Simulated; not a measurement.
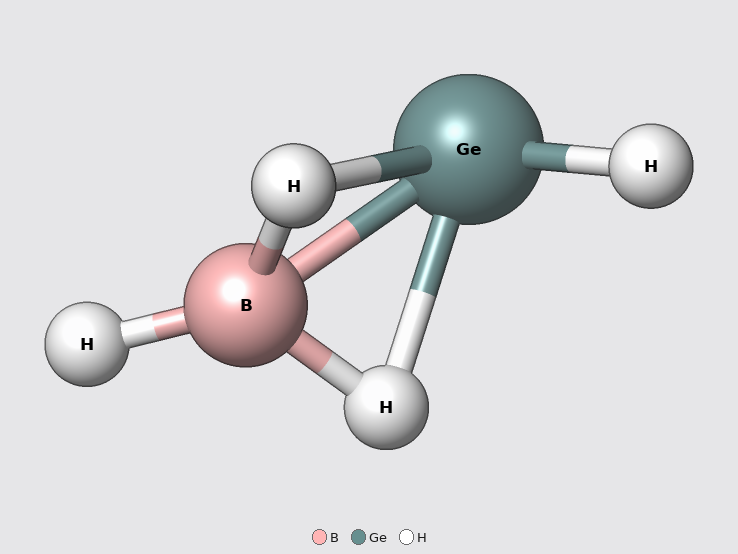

State: charge +1, singlet. The computed structure is the end point of a PBE0-D4/def2-TZVP optimisation. No frequency run is at hand to confirm it as a minimum. Level of theory: RKS PBE0-D4/def2-TZVPP.

**Give the HOMO energy (Kohn–Sham orbital) at this level.**

−14.65 eV.

**What is the LUMO energy (Kohn–Sham orbital)?**

−9.24 eV.

Run time: the PBE0-D4/def2-TZVPP run behind this (6 atoms in its input) took 1.4 s of wall time on 2 threads of Arm Neoverse V1. The host was shared, so the time is rough. The program was a development build.
